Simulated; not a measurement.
**Mg3Cl: geometry relaxation (part 1 of 2)**

- system: Mg3Cl (I4/mmm, 4 atoms in the cell)
- method: DFT PBE, scalar-relativistic, plane waves, PAW, no spin polarisation

The structure was built on a prototype by a generator; it need not be a known phase. It belongs to a series of runs on one base structure; here: TiAl3 (D0_22) type (I4/mmm, No. 139). Figures and captions count atoms from 1; the log counts them from 0 in places.

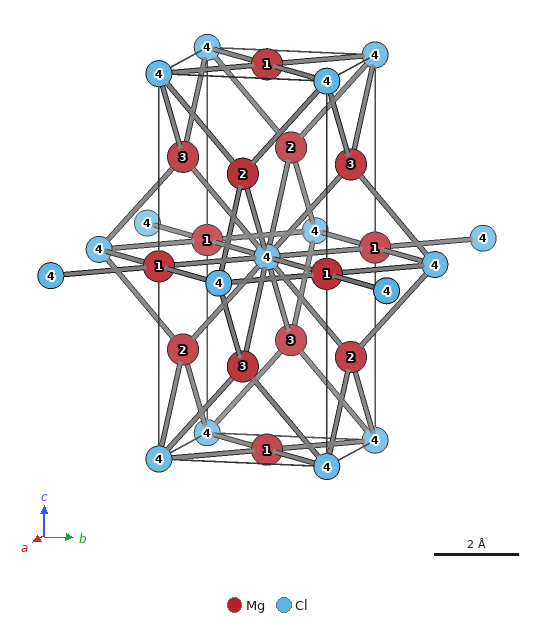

Figure 1. The structure as given in the input (ball-and-stick view of the cell 2 times as large as that of the calculation, set on its symmetry axes, seen slightly off an axis; bonded neighbours outside the cell are drawn too; atoms are numbered from 1 in the order of the input).

### The input
```yaml
crystal:
  lattice:
    - [-2.0953813761, 2.0953813761, 4.6805921648]
    - [2.0953813761, -2.0953813761, 4.6805921648]
    - [2.0953813761, 2.0953813761, -4.6805921648]
  atoms:
    - { symbol: Mg, position: [0.5, 0.5, 0.0] }
    - { symbol: Mg, position: [0.25, 0.75, 0.5] }
    - { symbol: Mg, position: [0.75, 0.25, 0.5] }
    - { symbol: Cl, position: [0.0, 0.0, 0.0] }
basis:
  ecutwfc: 420
kpoints:
  mp_grid: { grid: [6, 6, 6] }
hamiltonian:
  xc: pbe
scf:
  occupations: { method: gaussian, width: 0.1 }
  lower_state_search: "off"
output:
  forces: true
  stress: true
  eigenvalues: true
relax:
  adjacent_minimum: "off"
  f_tol: 0.04
  max_steps: 70
  cell: { stress_tol: 0.4 }
```

Hardware: 1 thread of Arm Neoverse V1, 112 GiB of memory available, shared host.

Command:
```bash
dft run input.yaml --threads 1 --pin off --max-ram 2560MiB --backend cpu --events-out ev --progress --plain --runs-dir out
```

### What the program printed
```
Engine: dft, aarch64-unknown-linux-gnu
Pseudopotentials: kind: paw
Pseudopotential: Mg, paw, valence charge 10, recommended cutoff 420 eV (normal), Mg.paw
Pseudopotential: Cl, paw, valence charge 7, recommended cutoff 420 eV (normal), Cl.paw
Functional definition: PBE
  parameter kappa = 0.804
  parameter beta = 0.06672455060314922
  exchange = pbe_x(kappa = kappa, mu = beta*pi^2/3)
  correlation = pbe_c(beta = beta)
Crystal: 4 atoms, lattice volume = 82.203 Å³
Basis set: ecut = 420 eV, 1579 PW (Γ), exchange–correlation on 80×80×80 points (8 copies of the dense FFT grid, shifted against one another)
Bands: 23, of which v1, the nominal top of the filled ones, is band 19 counted from 1 (18 counted from 0)
Symmetry: 16 space group operations
Space group: I4/mmm (ITA 139), of the structure as read, at distance tolerance 4.3e-5 Å
k-points: 30 of 216
Non-local potential: Mg, projectors of the file, l = 0: 3, l = 1: 2, l = 2: 1
Non-local potential: Cl, projectors of the file, l = 0: 2, l = 1: 2, l = 2: 2
PAW form: soft (Blöchl's): semilocal exchange-correlation on the pseudo side does not see the compensation charge
PAW one-centre angular grid: Mg, 110 points (default); XC on 64 Gauss nodes
PAW one-centre angular grid: Cl, 110 points (default); XC on 64 Gauss nodes
Initial density: superposition of atomic densities (neutral atoms: chi_scale 0, normalization atom), corrected by the library's trained network
Initial wavefunctions: pseudopotential atomic-orbital guess
Functional: x = pbe(κ = 0.804, μ = 0.2195149727645171), c = pbe(β = 0.06672455060314922)
SCF iter   1: F=—  HF=-6851.510746 eV  |F-HF|=—  |Δ(HF+E_count)|=         —  Δρ=2.23e-3  dr2=7.52e-3  ethr=1.77e-3  ⟨swp⟩=5.7  Hψ=3042  notcnv=0
preconditioner: auto → none  [insulator: Δε(μ)=0.103 eV  Ē_g=6.634 eV  σ=0.100 eV  W_gap=0.50  n_scr=14 (ndim 8)  ℏωp=13.6 eV  f_vac=0.000  D(μ)=1.18/eV (n_scr^D=2)  ε∞_Penn≈5.2]
SCF iter   2: F=—  HF=-6851.508800 eV  |F-HF|=—  |Δ(HF+E_count)|=   1.95e-3  Δρ=1.17e-3  dr2=1.50e-3  ethr=2.03e-5  ⟨swp⟩=1.9  Hψ=1045  notcnv=0
SCF iter   3: F=—  HF=-6851.509046 eV  |F-HF|=—  |Δ(HF+E_count)|=   2.47e-4  Δρ=7.63e-4  dr2=8.91e-4  ethr=4.06e-6  ⟨swp⟩=2.0  Hψ=879  notcnv=0
SCF iter   4: F=—  HF=-6851.508796 eV  |F-HF|=—  |Δ(HF+E_count)|=   2.51e-4  Δρ=1.59e-4  dr2=1.71e-5  ethr=2.41e-6  ⟨swp⟩=2.0  Hψ=871  notcnv=0
SCF iter   5: F=—  HF=-6851.508803 eV  |F-HF|=—  |Δ(HF+E_count)|=   7.92e-6  Δρ=3.88e-5  dr2=2.11e-6  ethr=4.61e-8  ⟨swp⟩=2.0  Hψ=878  notcnv=0
SCF iter   6: F=-6851.508803 eV  HF=-6851.508803 eV  |F-HF|=1.15e-8  |Δ(HF+E_count)|=   1.41e-7  Δρ=5.88e-6  dr2=4.01e-8  ethr=2.70e-10  ⟨swp⟩=4.0  Hψ=2911  notcnv=0
SCF 1 converged in 6 iterations: F = -6851.508803 eV  dr2 = 4.01e-8
  greatest PAW one-centre occupation: 1.000 electrons in one spin orbital (limit 2), on the Mg atom at site 2 (counted from 0), in its partial waves of l = 0
relax step   1: F+E_penalty+E_count = -6851.50880330 eV  Δ(F+E_penalty+E_count) = +0.000e0 eV  max|allowed force component| = 2.776e-17 eV/Å  Δτ_max = 0.0000 Å  P = +5.726 GPa  Ω = 82.203 Å³  (6 SCF iters, dr2 threshold 1.00e-7 eV, accepted)
Crystal: 4 atoms, lattice volume = 90.235 Å³
Basis set: ecut = 420 eV, 1753 PW (Γ), exchange–correlation on 80×80×80 points (8 copies of the dense FFT grid, shifted against one another)
Initial density: handed on by an earlier stage of this run
Initial wavefunctions: those handed on with the density
iter 1 solved again at ethr=3.27e-4 eV; its pass at ethr=3.10e-3 eV (dr2=1.21e-1 eV) is discarded
SCF iter   1: F=—  HF=-6851.757022 eV  |F-HF|=—  |Δ(HF+E_count)|=         —  Δρ=6.44e-3  dr2=1.23e-1  ethr=3.27e-4  ⟨swp⟩=1.0  Hψ=3667  notcnv=0
preconditioner: auto → Kerker (q_TF=auto, 2.352 Å⁻¹)  [metal: Δε(μ)=0.066 eV  Ē_g=6.417 eV  σ=0.100 eV  W_gap=0.36  n_scr=14 (ndim 8)  ℏωp=13.0 eV  f_vac=0.000  D(μ)=1.55/eV (n_scr^D=10)]
SCF iter   2: F=—  HF=-6851.730150 eV  |F-HF|=—  |Δ(HF+E_count)|=   2.69e-2  Δρ=3.63e-3  dr2=4.65e-2  ethr=3.27e-4  ⟨swp⟩=1.6  Hψ=735  notcnv=0
SCF iter   3: F=—  HF=-6851.714665 eV  |F-HF|=—  |Δ(HF+E_count)|=   1.55e-2  Δρ=1.40e-3  dr2=5.00e-3  ethr=1.26e-4  ⟨swp⟩=2.0  Hψ=918  notcnv=0
SCF iter   4: F=—  HF=-6851.712888 eV  |F-HF|=—  |Δ(HF+E_count)|=   1.78e-3  Δρ=3.13e-4  dr2=1.11e-4  ethr=1.35e-5  ⟨swp⟩=2.0  Hψ=983  notcnv=0
SCF iter   5: F=—  HF=-6851.712899 eV  |F-HF|=—  |Δ(HF+E_count)|=   1.07e-5  Δρ=1.07e-4  dr2=1.04e-5  ethr=3.00e-7  ⟨swp⟩=2.0  Hψ=1240  notcnv=0
SCF iter   6: F=—  HF=-6851.712900 eV  |F-HF|=—  |Δ(HF+E_count)|=   1.77e-6  Δρ=2.68e-5  dr2=8.67e-7  ethr=2.82e-8  ⟨swp⟩=2.0  Hψ=1233  notcnv=0
SCF iter   7: F=-6851.712901 eV  HF=-6851.712901 eV  |F-HF|=1.18e-8  |Δ(HF+E_count)|=   4.51e-7  Δρ=7.78e-6  dr2=7.66e-8  ethr=1.08e-9  ⟨swp⟩=6.2  Hψ=2752  notcnv=0
SCF 2 converged in 7 iterations: F = -6851.712901 eV  dr2 = 7.66e-8
relax step   2: F+E_penalty+E_count = -6851.71290080 eV  Δ(F+E_penalty+E_count) = -2.041e-1 eV  max|allowed force component| = 7.047e-19 eV/Å  Δτ_max = 0.0000 Å  P = +1.854 GPa  Ω = 90.235 Å³  energy of the carried Pulay correction = -1.646e-4 eV  (7 SCF iters, dr2 threshold 4.00e-7 eV, accepted)
Crystal: 4 atoms, lattice volume = 94.745 Å³
Basis set: ecut = 420 eV, 1857 PW (Γ), exchange–correlation on 80×80×80 points (8 copies of the dense FFT grid, shifted against one another)
iter 1 solved again at ethr=7.93e-5 eV; its pass at ethr=3.10e-3 eV (dr2=2.93e-2 eV) is discarded
SCF iter   1: F=—  HF=-6851.768749 eV  |F-HF|=—  |Δ(HF+E_count)|=         —  Δρ=3.19e-3  dr2=2.99e-2  ethr=7.93e-5  ⟨swp⟩=1.0  Hψ=3642  notcnv=0
preconditioner: auto → Kerker (q_TF=auto, 2.333 Å⁻¹)  [metal: Δε(μ)=0.041 eV  Ē_g=6.169 eV  σ=0.100 eV  W_gap=0.23  n_scr=14 (ndim 8)  ℏωp=12.7 eV  f_vac=0.000  D(μ)=1.85/eV (n_scr^D=10)]
SCF iter   2: F=—  HF=-6851.762210 eV  |F-HF|=—  |Δ(HF+E_count)|=   6.54e-3  Δρ=1.77e-3  dr2=1.08e-2  ethr=7.93e-5  ⟨swp⟩=1.2  Hψ=704  notcnv=0
SCF iter   3: F=—  HF=-6851.758623 eV  |F-HF|=—  |Δ(HF+E_count)|=   3.59e-3  Δρ=6.81e-4  dr2=1.26e-3  ethr=2.93e-5  ⟨swp⟩=2.0  Hψ=811  notcnv=0
SCF iter   4: F=—  HF=-6851.758166 eV  |F-HF|=—  |Δ(HF+E_count)|=   4.57e-4  Δρ=1.62e-4  dr2=3.07e-5  ethr=3.40e-6  ⟨swp⟩=2.0  Hψ=821  notcnv=0
SCF iter   5: F=—  HF=-6851.758168 eV  |F-HF|=—  |Δ(HF+E_count)|=   2.56e-6  Δρ=5.39e-5  dr2=2.78e-6  ethr=8.30e-8  ⟨swp⟩=2.0  Hψ=1244  notcnv=0
SCF iter   6: F=-6851.758169 eV  HF=-6851.758169 eV  |F-HF|=6.15e-8  |Δ(HF+E_count)|=   2.89e-7  Δρ=1.41e-5  dr2=2.96e-7  ethr=1.08e-9  ⟨swp⟩=6.2  Hψ=3188  notcnv=0
SCF 3 converged in 6 iterations: F = -6851.758169 eV  dr2 = 2.96e-7
relax step   3: F+E_penalty+E_count = -6851.75816873 eV  Δ(F+E_penalty+E_count) = -4.527e-2 eV  max|allowed force component| = 2.776e-17 eV/Å  Δτ_max = 0.0000 Å  P = +0.311 GPa  Ω = 94.745 Å³  energy of the carried Pulay correction = -2.486e-4 eV  (6 SCF iters, dr2 threshold 4.00e-7 eV, accepted)
Crystal: 4 atoms, lattice volume = 96.078 Å³
Basis set: ecut = 420 eV, 1889 PW (Γ), exchange–correlation on 80×80×80 points (8 copies of the dense FFT grid, shifted against one another)
iter 1 solved again at ethr=6.41e-6 eV; its pass at ethr=3.10e-3 eV (dr2=2.37e-3 eV) is discarded
SCF iter   1: F=—  HF=-6851.766614 eV  |F-HF|=—  |Δ(HF+E_count)|=         —  Δρ=9.96e-4  dr2=2.38e-3  ethr=6.41e-6  ⟨swp⟩=2.2  Hψ=4108  notcnv=0
preconditioner: auto → Kerker (q_TF=auto, 2.327 Å⁻¹)  [metal: Δε(μ)=0.054 eV  Ē_g=6.087 eV  σ=0.100 eV  W_gap=0.29  n_scr=14 (ndim 8)  ℏωp=12.6 eV  f_vac=0.000  D(μ)=1.98/eV (n_scr^D=10)]
SCF iter   2: F=—  HF=-6851.766118 eV  |F-HF|=—  |Δ(HF+E_count)|=   4.96e-4  Δρ=5.83e-4  dr2=8.94e-4  ethr=6.41e-6  ⟨swp⟩=1.1  Hψ=694  notcnv=0
SCF iter   3: F=—  HF=-6851.765828 eV  |F-HF|=—  |Δ(HF+E_count)|=   2.90e-4  Δρ=1.82e-4  dr2=9.17e-5  ethr=2.42e-6  ⟨swp⟩=2.0  Hψ=809  notcnv=0
SCF iter   4: F=—  HF=-6851.765792 eV  |F-HF|=—  |Δ(HF+E_count)|=   3.55e-5  Δρ=5.89e-5  dr2=3.29e-6  ethr=2.48e-7  ⟨swp⟩=2.0  Hψ=836  notcnv=0
SCF iter   5: F=—  HF=-6851.765792 eV  |F-HF|=—  |Δ(HF+E_count)|=   4.64e-8  Δρ=2.14e-5  dr2=5.26e-7  ethr=1.08e-9  ⟨swp⟩=6.6  Hψ=3292  notcnv=0
SCF iter   6: F=-6851.765792 eV  HF=-6851.765792 eV  |F-HF|=4.29e-8  |Δ(HF+E_count)|=   3.56e-8  Δρ=5.22e-6  dr2=7.79e-8  ethr=1.08e-9  ⟨swp⟩=4.7  Hψ=2474  notcnv=0
SCF 4 converged in 6 iterations: F = -6851.765792 eV  dr2 = 7.79e-8
relax step   4: F+E_penalty+E_count = -6851.76579227 eV  Δ(F+E_penalty+E_count) = -7.624e-3 eV  max|allowed force component| = 5.204e-18 eV/Å  Δτ_max = 0.0000 Å  P = -0.058 GPa  Ω = 96.078 Å³  energy of the carried Pulay correction = -2.710e-4 eV  (6 SCF iters, dr2 threshold 4.00e-7 eV, accepted)
Crystal: 4 atoms, lattice volume = 96.367 Å³
Basis set: ecut = 420 eV, 1897 PW (Γ), exchange–correlation on 80×80×80 points (8 copies of the dense FFT grid, shifted against one another)
iter 1 solved again at ethr=2.19e-6 eV; its pass at ethr=3.10e-3 eV (dr2=8.12e-4 eV) is discarded
SCF iter   1: F=—  HF=-6851.768094 eV  |F-HF|=—  |Δ(HF+E_count)|=         —  Δρ=5.32e-4  dr2=7.53e-4  ethr=2.19e-6  ⟨swp⟩=2.4  Hψ=4007  notcnv=0
preconditioner: auto → Kerker (q_TF=auto, 2.326 Å⁻¹)  [metal: Δε(μ)=0.030 eV  Ē_g=6.053 eV  σ=0.100 eV  W_gap=0.17  n_scr=22 (ndim 8)  ℏωp=12.5 eV  f_vac=0.000  D(μ)=1.98/eV (n_scr^D=10)]
SCF iter   2: F=—  HF=-6851.767982 eV  |F-HF|=—  |Δ(HF+E_count)|=   1.12e-4  Δρ=3.44e-4  dr2=3.68e-4  ethr=2.03e-6  ⟨swp⟩=1.0  Hψ=690  notcnv=0
SCF iter   3: F=—  HF=-6851.767881 eV  |F-HF|=—  |Δ(HF+E_count)|=   1.01e-4  Δρ=6.25e-5  dr2=1.02e-5  ethr=9.95e-7  ⟨swp⟩=2.0  Hψ=811  notcnv=0
SCF iter   4: F=—  HF=-6851.767867 eV  |F-HF|=—  |Δ(HF+E_count)|=   1.33e-5  Δρ=2.70e-5  dr2=7.30e-7  ethr=2.77e-8  ⟨swp⟩=2.0  Hψ=1158  notcnv=0
SCF iter   5: F=—  HF=-6851.767872 eV  |F-HF|=—  |Δ(HF+E_count)|=   4.95e-6  Δρ=7.51e-6  dr2=7.24e-8  ethr=1.97e-9  ⟨swp⟩=2.0  Hψ=1248  notcnv=0
SCF iter   6: F=—  HF=-6851.767872 eV  |F-HF|=—  |Δ(HF+E_count)|=   2.45e-8  Δρ=2.03e-6  dr2=5.90e-9  ethr=1.96e-10  ⟨swp⟩=2.0  Hψ=829  notcnv=0
SCF iter   7: F=-6851.767872 eV  HF=-6851.767872 eV  |F-HF|=8.28e-11  |Δ(HF+E_count)|=  6.77e-10  Δρ=5.61e-7  dr2=4.20e-10  ethr=6.92e-12  ⟨swp⟩=4.0  Hψ=2212  notcnv=0
SCF 5 converged in 7 iterations: F = -6851.767872 eV  dr2 = 4.20e-10
relax step   5: F+E_penalty+E_count = -6851.76787247 eV  Δ(F+E_penalty+E_count) = -2.080e-3 eV  max|allowed force component| = 2.602e-17 eV/Å  Δτ_max = 0.0000 Å  P = -0.110 GPa  Ω = 96.367 Å³  energy of the carried Pulay correction = -2.745e-4 eV  (7 SCF iters, accepted)
Basis set: ecut = 420 eV, 1897 PW (Γ), exchange–correlation on 90×90×90 points (8 copies of the dense FFT grid, shifted against one another)
Initial wavefunctions: pseudopotential atomic-orbital guess (no wavefunctions were taken with the density)
iter 1 solved again at ethr=9.25e-7 eV; its pass at ethr=3.10e-3 eV (dr2=3.42e-4 eV) is discarded
SCF iter   1: F=—  HF=-6851.769524 eV  |F-HF|=—  |Δ(HF+E_count)|=         —  Δρ=1.59e-4  dr2=1.95e-6  ethr=9.25e-7  ⟨swp⟩=2.9  Hψ=4691  notcnv=0
preconditioner: auto → Kerker (q_TF=auto, 2.326 Å⁻¹)  [metal: Δε(μ)=0.052 eV  Ē_g=6.070 eV  σ=0.100 eV  W_gap=0.27  n_scr=22 (ndim 8)  ℏωp=12.5 eV  f_vac=0.000  D(μ)=1.98/eV (n_scr^D=10)]
SCF iter   2: F=—  HF=-6851.769593 eV  |F-HF|=—  |Δ(HF+E_count)|=   6.90e-5  Δρ=8.24e-5  dr2=5.43e-7  ethr=5.28e-9  ⟨swp⟩=2.3  Hψ=1196  notcnv=0
SCF iter   3: F=—  HF=-6851.769620 eV  |F-HF|=—  |Δ(HF+E_count)|=   2.73e-5  Δρ=8.60e-6  dr2=1.17e-8  ethr=1.47e-9  ⟨swp⟩=2.0  Hψ=1067  notcnv=0
SCF iter   4: F=-6851.769620 eV  HF=-6851.769620 eV  |F-HF|=2.71e-9  |Δ(HF+E_count)|=   1.67e-7  Δρ=1.05e-6  dr2=6.88e-10  ethr=6.92e-12  ⟨swp⟩=5.4  Hψ=2728  notcnv=0
SCF 6 converged in 4 iterations: F = -6851.769620 eV  dr2 = 6.88e-10
relax step   6: F+E_penalty+E_count = -6851.76961996 eV  Δ(F+E_penalty+E_count) = -1.747e-3 eV  max|allowed force component| = 2.776e-17 eV/Å  Δτ_max = 0.0000 Å  P = -0.070 GPa  Ω = 96.367 Å³  stress off target by 1.45e-1 GPa  SCF on the basis re-selected at this cell (its energy is not comparable with the rows above)  (4 SCF iters)
```

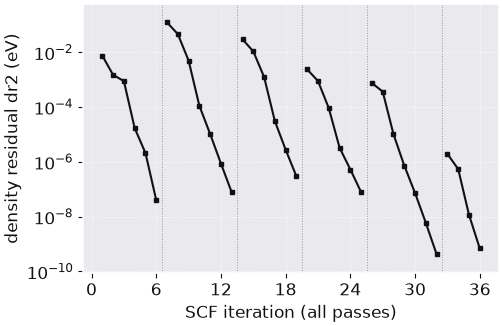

Figure 2. Convergence of the self-consistent field: density residual dr2 against the SCF iteration. The dotted lines part the SCF passes of the relaxation: geometry steps, rejected trials and re-solves on a re-selected basis. The 6 passes take 4 to 7 iterations each, 36 in all.

Time and hardware: the PBE cell relaxation behind this (4 atoms in its input) took 22 s of wall time on one thread of Arm Neoverse V1. The machine was shared with other jobs. The program was a development build.
